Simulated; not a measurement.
# AlBrClH3O2: what the fields show

```xyz
8

Al    0.1085    0.5262    0.0270
O     0.1459   -0.0348    1.8982
H    -0.7332   -0.4545    1.9812
Cl    1.7418   -0.3500   -0.9849
O    -1.4440   -0.2055   -0.0989
H    -1.9295   -0.3928   -0.9063
Br    0.2301    2.7878    0.3490
H     0.1689    0.7222    2.5083
```

These are results of RKS r2SCAN-D4/def2-SVP, not measurements.

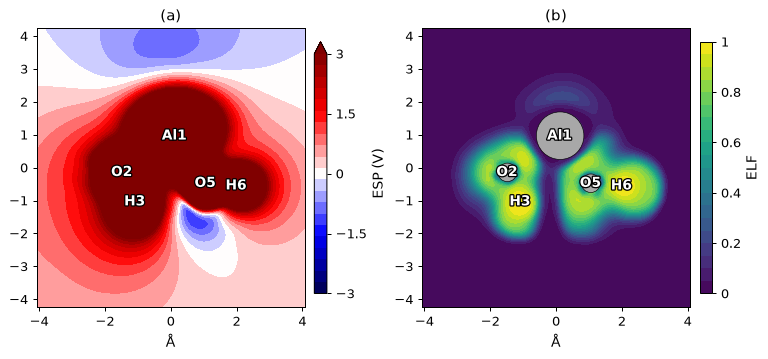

Figure 1. (a) molecular electrostatic potential; (b) ELF on the plane of atoms O2, Al1 and O5. Grey discs cover the atomic cores in the ELF map.

Describe what can be read from this map.

The section cuts through Al, O and H sites.
Al–O (1.72 Å): the ELF peaks at about 0.90 in the valence shell of O, 0.6 Å from its nucleus, and is about 0.35 at the midpoint.
O–H (0.96 Å): the ELF climbs to about 1 towards the hydrogen, as it does in any bond to H: a covalent bond by its length.
Al–O (1.95 Å): the ELF peaks at about 0.90 in the valence shell of O, 0.7 Å from its nucleus, and is about 0.50 at the midpoint.
The ELF also peaks beside O5, away from the bonds: lone-pair regions.
In this plane, outside the dense part of the molecule, the potential is most negative (−1.3 V) near O5.

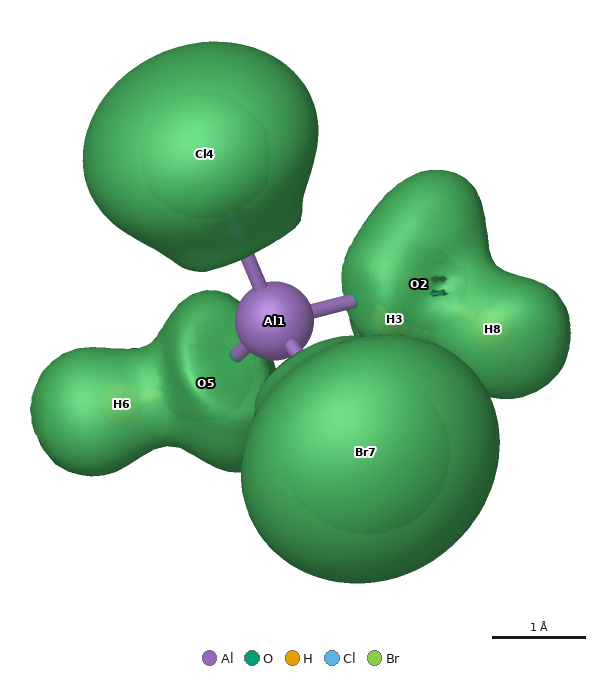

Figure 2. Isosurface of the ELF at 0.75 (green), seen from one side. Only the valence region is drawn (cores and ρ < 0.01 e/Å³ removed).

What do the ELF domains correspond to?

The ELF exceeds this value in one region on Br in which the atom's valence shell and bonds are merged, one region on Cl in which the atom's valence shell and bonds are merged and two joined regions spread over several atoms (H, O), in which their bonds and any lone pairs are merged. Profiles from the grid: Al–Cl (2.11 Å): the ELF peaks at about 0.90 in the valence shell of Cl, 0.9 Å from its nucleus, and is about 0.80 at the midpoint.

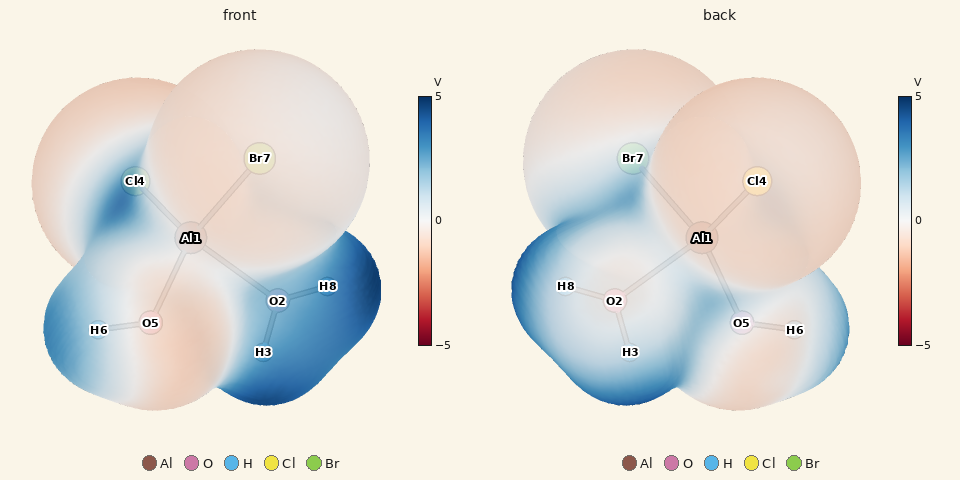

Figure 3. The electrostatic potential painted on the density surface at 0.004 e/bohr³, seen from the front and from behind; red is negative and blue positive.

Which sites attract a positive test charge, and which a negative one?

A positive charge is drawn to the negative regions and a negative charge to the positive ones. The most negative region (about −1.1 V) lies over Cl4 and O5, the most positive (about +4.7 V) over H8.

Run time: the r2SCAN-D4/def2-SVP relaxation behind this (8 atoms in its input) took 43 s (wall time) on 4 threads of Intel Xeon Platinum 8488C (Sapphire Rapids), with a peak memory of 0.22 GiB. Launch command: `dft run input.yaml --threads 4 --pin off --max-ram 5120MiB --backend cpu --events-out ev --progress --plain --runs-dir out`. The host was shared, so the time is rough. The program was a development build.
